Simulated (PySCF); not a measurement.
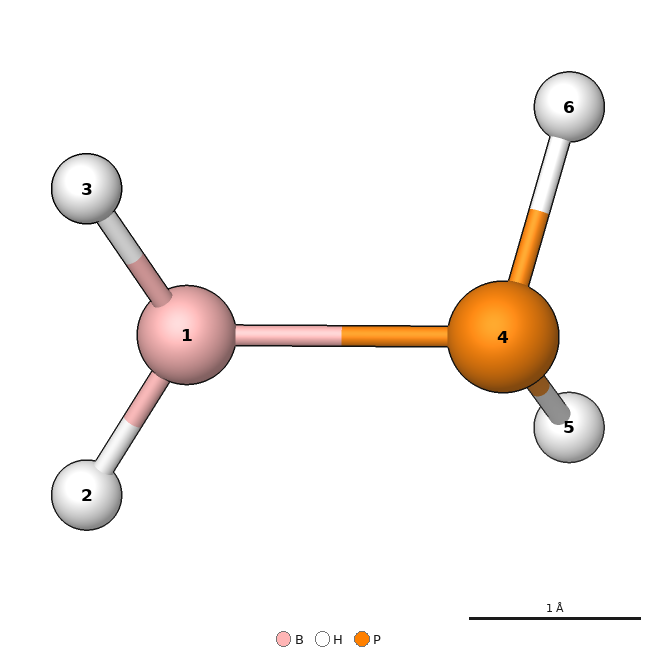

Atoms carry their numbers in the input. The computed structure is the end point of a PBE0-D4/def2-TZVP optimisation. No frequency run is at hand to confirm it as a minimum.

Estimate the angles H2–B1–H3, H2–B1–P4, B1–P4–H5, H5–P4–H6.

```tsv
angle	degrees
H2–B1–H3	120.6
H2–B1–P4	119.3
B1–P4–H5	105.5
H5–P4–H6	100.7
```

The PBE0-D4/def2-TZVP relaxation behind this (6 atoms in its input) needed 27 s of wall time on 4 threads of Arm Neoverse V2. The host was shared, so the time is rough.
